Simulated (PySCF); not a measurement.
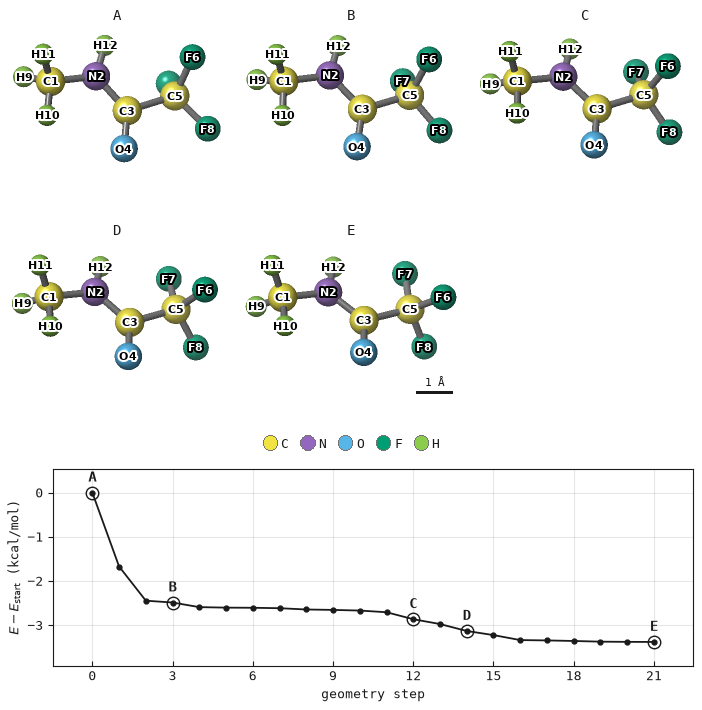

Frames of a relaxation of C₃H₄F₃NO, marked on the history of the run. A ball-and-stick model, seen at a tilt.

The start comes from GFN2-xTB. Its atoms were then displaced at random by about 0.01 Å.

Method: PBE0-D3(BJ)/def2-TZVP geometry optimisation, gas phase in PySCF. 

**What happens along the run?**

F6 moves most after the best rigid fit: 0.91 Å. By element the largest moves are F 0.91 Å, O 0.55 Å, H 0.42 Å, C 0.21 Å, N 0.13 Å. Some distances before and after: C5–F6 1.355 → 1.328 Å, C1–H9 1.118 → 1.092 Å, C3–C5 1.572 → 1.546 Å, C1–H10 1.069 → 1.088 Å. Bond angles that change, for instance: C3–C5–F8 114.5° → 110.2°, N2–C3–C5 110.8° → 114.4°, N2–C3–O4 130.1° → 126.7°. Among other motions, groups turn about C3–C5 by about 55°. After 21 geometry steps the energy has fallen by 3.38 kcal/mol. From step 0 to 3: F6 moves most (0.12 Å), energy −2.49 kcal/mol. From step 3 to 12: F7 moves most (0.29 Å), energy −0.38 kcal/mol. From step 12 to 14: F6 moves most (0.29 Å), energy −0.27 kcal/mol. From step 14 to 21: F6 moves most (0.24 Å), energy −0.25 kcal/mol.

| step | E − E(0), kcal/mol |
| --- | --- |
| 0 | 0.00 |
| 1 | -1.67 |
| 2 | -2.45 |
| 3 | -2.49 |
| 4 | -2.59 |
| 5 | -2.60 |
| 6 | -2.61 |
| 7 | -2.62 |
| 8 | -2.65 |
| 9 | -2.65 |
| 10 | -2.67 |
| 11 | -2.71 |
| 12 | -2.87 |
| 13 | -2.97 |
| 14 | -3.13 |
| 15 | -3.22 |
| 16 | -3.34 |
| 17 | -3.35 |
| 18 | -3.36 |
| 19 | -3.37 |
| 20 | -3.38 |
| 21 | -3.38 |

Time and hardware: the PBE0-D3(BJ)/def2-TZVP geometry optimisation behind this (12 atoms in its input) took 10 min (wall time) on one thread of Arm Neoverse V2, with a peak memory of 1.5 GiB. The host was shared with other jobs.
